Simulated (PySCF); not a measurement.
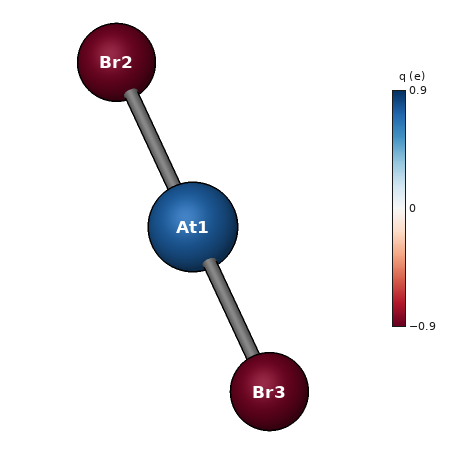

Atoms are coloured by their atomic polar tensor charges. The species has charge −1 and is a spin singlet. The computed structure is the end point of a PBE0/def2-TZVPD with core potentials optimisation. Method: RKS-based PBE0, At def2-TZVPD with ECP60, Br def2-TZVPD; scalar-relativistic core potentials; density fitting (PySCF 2.14.0).

List the atomic polar tensor charges.

| atom | value (e) |
| --- | --- |
| At1 | 0.75 |
| Br2 | −0.87 |
| Br3 | −0.87 |

The PySCF run behind this (3 atoms in its input) took 30 s of wall time on 8 threads (processor not recorded).
